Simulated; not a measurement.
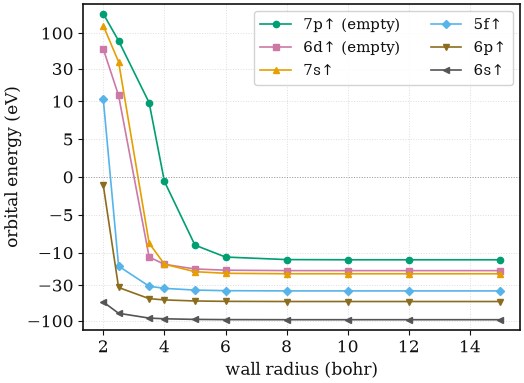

The rutherfordium ion Rf²⁺; electrons: [Rn] 5f14 7s2. It is put inside a hard spherical wall of varying radius. Theory: scalar-relativistic Kohn-Sham, PBEsol, spin-polarised, spherical densities, finite nucleus (computed with the in-house radial solver). The plot shows the outer orbital energies (spin up), on a scale that is linear within ±10 eV and logarithmic beyond.

Question: Describe the level shifts under confinement.

Answer: The levels rise as the wall closes in: 7s↑ goes from −20.4 eV at 15 bohr to 128.1 eV at 2 bohr and passes zero between 3.5 and 2.5 bohr. On compression 6d↑ drops below 7s↑ between 5 and 4 bohr; the level of higher l rises less. The fastest to rise is 7p↑ (by 204.1 eV), the slowest 6s↑ (by 43.2 eV): the wall presses hardest on the most extended orbitals.

Timing: 10 timed runs behind this took 0.29 to 0.36 s of wall time each (median 0.35 s), on one thread (processor not recorded).
